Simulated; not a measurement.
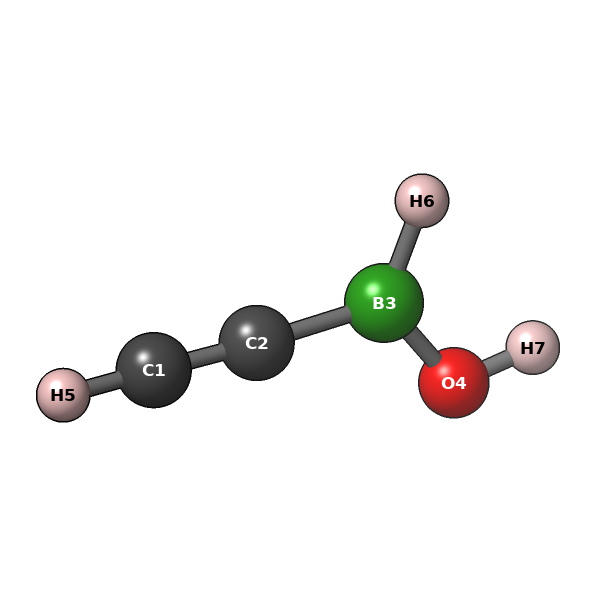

Numbered structure. The geometry was computed by an optimisation with PBE-D4/def2-SVP. No frequency run is at hand to confirm it as a minimum.

Give these bond angles: C2–C1–H5, C1–C2–B3, C2–B3–O4, C2–B3–H6, O4–B3–H6, B3–O4–H7.

| angle | degrees |
| --- | --- |
| C2–C1–H5 | 179.3 |
| C1–C2–B3 | 177.2 |
| C2–B3–O4 | 119.0 |
| C2–B3–H6 | 120.3 |
| O4–B3–H6 | 120.7 |
| B3–O4–H7 | 111.8 |

Timing: the calculation behind this (7 atoms in its input) took 7 s of wall time on 2 threads of Arm Neoverse V1. The host was shared with other jobs. The program was a development build.
